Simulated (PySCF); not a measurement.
**Run report: C₆H₉GaOS, NMR shielding calculation**

The run: NMR shielding calculation of C₆H₉GaOS. Method and program: GIAO PBE0/pcSseg-1 NMR shielding, non-relativistic, gas phase (PySCF 2.14.0).

The geometry comes from this level: GFN2-xTB. Figures and captions count atoms from 1; the log counts them from 0 in places.

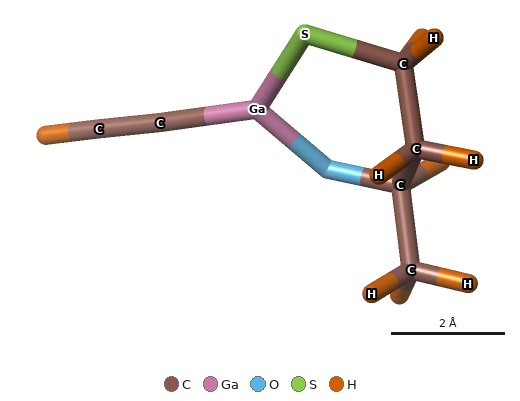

Fig. 1: The structure (stick view, seen at a tilt). Sticks mark near contacts. Bond lengths as drawn: C–C 1.21 to 1.54 Å, C–Ga 1.95 Å, C–H 1.06 to 1.10 Å, C–O 1.41 Å, C–S 1.85 Å, Ga–O 1.75 Å and Ga–S 2.24 Å.

## Input
```
{"job": {"xc": "PBE0", "basis": "pcSseg-1", "kind": "nmr", "pop": true}, "charge": 0, "multiplicity": 1}
C      4.560234    -0.125055    -0.982398
C      3.412763    -0.350940    -0.691551
Ga     1.573425    -0.789406    -0.195597
O      0.437049     0.512733    -0.487825
C     -0.911924     0.674765    -0.107855
C     -1.086163     2.048807     0.536046
C     -1.387366    -0.427542     0.853355
C     -1.197893    -1.838944     0.302835
S      0.479175    -2.570092     0.604644
H      5.558665     0.094138    -1.243701
H     -1.522443     0.629994    -1.023168
H     -2.131939     2.228818     0.771577
H     -0.495195     2.105336     1.448391
H     -0.735546     2.816951    -0.147945
H     -0.844833    -0.327894     1.799762
H     -2.451028    -0.269072     1.047693
H     -1.398400    -1.869497    -0.769998
H     -1.867340    -2.536781     0.804197
```

The first line tells a small driver script what to run in PySCF; the rest is the geometry in Å.

Machine: 1 CPU thread, shared host.

Launch command:
```bash
OMP_NUM_THREADS=1 python <driver script> task.json out
```

## Log
```
coarse grid: 72240 points
cycle   1  E = -2631.0954876393  dE =  5.567e-01  |g| = 1.294e+00  |ddm| = 4.163e+00
cycle   2  E = -2630.5951026623  dE =  5.004e-01  |g| = 2.087e+00  |ddm| = 2.336e+00
cycle   3  E = -2631.2749076702  dE = -6.798e-01  |g| = 4.351e-01  |ddm| = 1.774e+00
cycle   4  E = -2631.3112105558  dE = -3.630e-02  |g| = 1.012e-01  |ddm| = 4.045e-01
cycle   5  E = -2631.3125556912  dE = -1.345e-03  |g| = 2.751e-02  |ddm| = 1.078e-01
cycle   6  E = -2631.3127001097  dE = -1.444e-04  |g| = 6.604e-03  |ddm| = 3.044e-02
cycle   7  E = -2631.3127096487  dE = -9.539e-06  |g| = 1.963e-03  |ddm| = 6.183e-03
final grid: 151840 points
cycle   8  E = -2631.3127318533  dE =  1.823e-06  |g| = 3.386e-03  |ddm| = 5.007e-03
cycle   9  E = -2631.3127218401  dE =  1.001e-05  |g| = 7.126e-03  |ddm| = 7.693e-03
cycle  10  E = -2631.3127346817  dE = -1.284e-05  |g| = 7.420e-04  |ddm| = 4.989e-03
cycle  11  E = -2631.3127348153  dE = -1.336e-07  |g| = 8.168e-05  |ddm| = 6.433e-04
cycle  12  E = -2631.3127348167  dE = -1.369e-09  |g| = 2.338e-05  |ddm| = 7.724e-05
cycle  13  E = -2631.3127348168  dE = -1.000e-10  |g| = 5.791e-06  |ddm| = 2.093e-05
```

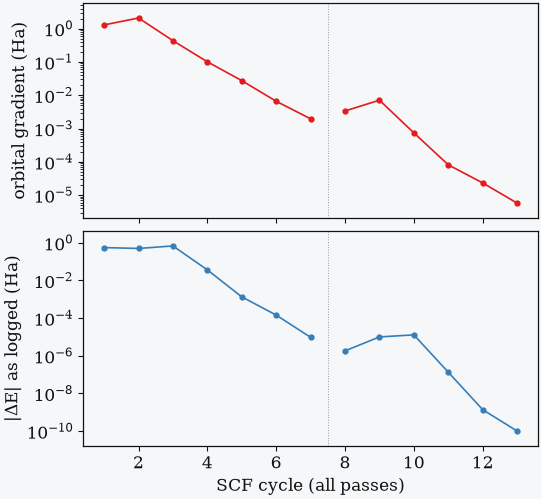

Fig. 2: Convergence of the self-consistent field: orbital gradient and size of the energy change against the SCF cycle. The dotted line marks the change from a coarse to the final integration grid. The first 7 cycles use a coarse grid, the final grid takes over at cycle 8, and the field converges after 13 cycles in all.

```
converged SCF energy = -2631.3127348168

GIAO shielding tensors (ppm)
atom      isotropic    diamagn.    paramagn.     s11        s22        s33       span
  0 C       85.498     259.965    -174.467     -4.132     -2.011    262.636    266.768
  1 C       98.066     261.965    -163.899      1.457      3.013    289.728    288.270
  2 Ga    1424.493    2640.688   -1216.195   1319.221   1343.656   1610.602    291.382
  3 O      180.348     403.152    -222.804     44.053    209.261    287.728    243.676
  4 C      106.227     239.330    -133.103     80.634    100.085    137.963     57.329
  5 C      157.744     246.749     -89.005    138.224    148.006    187.001     48.778
  6 C      138.776     251.962    -113.186    117.589    148.496    150.242     32.653
  7 C      155.370     248.795     -93.425    138.494    162.864    164.751     26.257
  8 S      518.157    1056.315    -538.158    416.817    537.340    600.315    183.498
  9 H       29.949      32.523      -2.574     24.388     24.445     41.015     16.627
 10 H       27.247      30.569      -3.323     24.221     25.378     32.142      7.921
 11 H       30.743      28.932       1.811     26.297     28.315     37.618     11.322
 12 H       30.645      30.016       0.629     27.592     29.742     34.599      7.007
 13 H       29.997      28.978       1.019     26.012     27.633     36.346     10.334
 14 H       30.274      32.137      -1.863     26.964     30.540     33.319      6.355
 15 H       29.626      31.314      -1.688     24.389     29.404     35.085     10.696
 16 H       28.665      30.539      -1.874     24.111     27.060     34.825     10.715
 17 H       28.930      29.197      -0.267     22.227     27.668     36.897     14.670
```

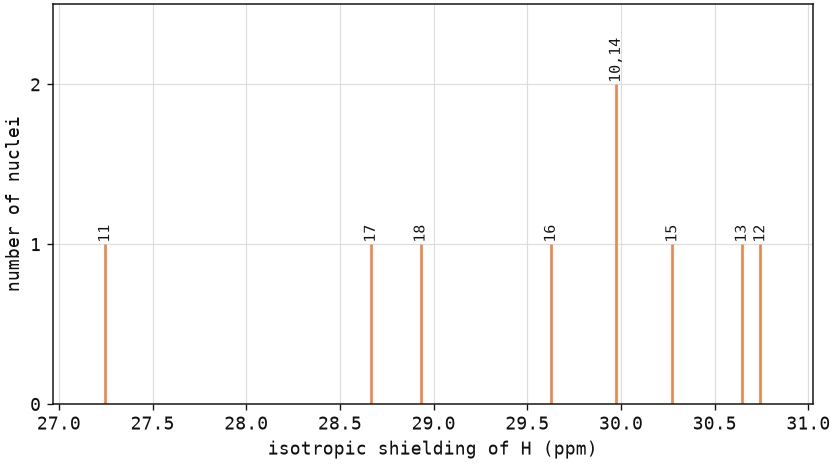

Fig. 3: Isotropic shieldings of the hydrogen nuclei in this fixed geometry, labelled by atom number; shielding grows to the right, so chemical shift grows to the left. The least shielded is H11 (27.2 ppm), the most shielded H12 (30.7 ppm).

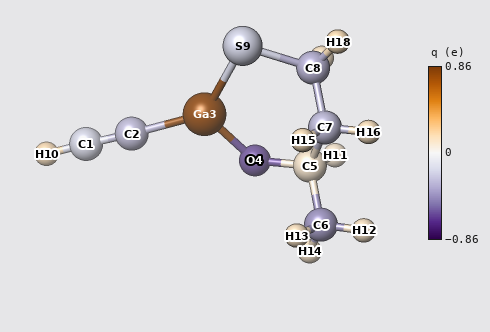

Fig. 4: IAO charges, as the colour of each atom (ball-and-stick view, seen at a tilt; atoms are numbered from 1 in the order of the input). By element: C −0.43 to +0.12, Ga +0.82, O −0.61, S −0.18 and H +0.12 to +0.21 e.

## Key numbers

```tsv
quantity	value
outcome	converged
total energy	−2631.312735 hartree
HOMO	−7.12 eV
LUMO	−1.15 eV
dipole moment	1.32 D
isotropic shielding, C	85.5 to 157.7 ppm
isotropic shielding, Ga	1424.5 ppm
isotropic shielding, O	180.3 ppm
isotropic shielding, S	518.2 ppm
isotropic shielding, H	27.2 to 30.7 ppm
wall time	42 s
peak memory	1.1 GiB
```

## Remarks

Spin–orbit coupling is left out, which matters for the heavy atoms.

Hardware: one thread of AMD EPYC 7B13. The machine was shared with other jobs.
